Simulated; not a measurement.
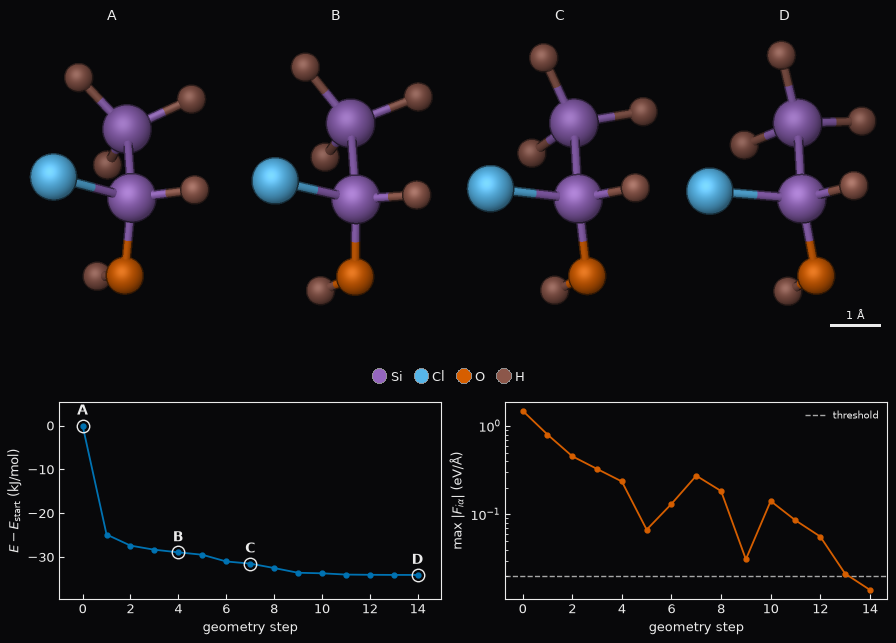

Frames of a relaxation of Si2H5OCl, marked on the history of the run. Style: ball-and-stick. Shown from a free direction.

The run prepares the start of a later molecular dynamics calculation, from a guessed geometry.

Method: RKS PBE-D4/def2-SVP. Set-up: no spin polarisation; force threshold 0.02 eV/Å; at most 40 steps.

What happens along the run?

The energy falls by 34.1 kJ/mol in 14 geometry steps. The largest force component goes from 1.5 to 0.014 eV/Å. The atom that moves furthest after the best rigid fit is an H atom (0.85 Å). By element the largest moves are H 0.85 Å, Cl 0.58 Å, O 0.40 Å, Si 0.13 Å. Some distances before and after: Si–Si 2.218 → 2.353 Å, H–Si 1.460 → 1.507 Å, H–O 1.010 → 0.974 Å, Cl–Si 2.130 → 2.098 Å. Among the angles between lasting bonds that change: Si–O–H 109.5° → 115.4°, H–Si–Si 109.5° → 115.3°, O–Si–H 109.5° → 104.7°. Among other motions, groups turn about Si–Si by about 50°, O–Si by about 25°. From step 0 to 4: an H atom moves most (0.37 Å), energy −28.9 kJ/mol. From step 4 to 7: H atoms move most (0.38 Å), energy −2.57 kJ/mol. From step 7 to 14: an H atom moves most (0.31 Å), energy −2.59 kJ/mol.

```
step  E − E(0), kJ/mol  largest force component, eV/Å
   0              0.00                         1.4869
   1            -24.84                         0.8000
   2            -27.38                         0.4545
   3            -28.32                         0.3264
   4            -28.91                         0.2354
   5            -29.46                         0.0671
   6            -31.00                         0.1313
   7            -31.48                         0.2736
   8            -32.49                         0.1837
   9            -33.57                         0.0310
  10            -33.70                         0.1415
  11            -33.99                         0.0856
  12            -34.04                         0.0561
  13            -34.07                         0.0214
  14            -34.07                         0.0140
```

Timing: the PBE-D4/def2-SVP relaxation behind this (9 atoms in its input) took 23 s of wall time on 2 threads of Intel Xeon Platinum 8375C (Ice Lake), with a peak memory of 0.15 GiB. Launch command: `dft run input.yaml --threads 2 --pin off --max-ram 3072MiB --backend cpu --events-out ev --progress --plain --runs-dir out`. The host was shared, and the program was a development build.
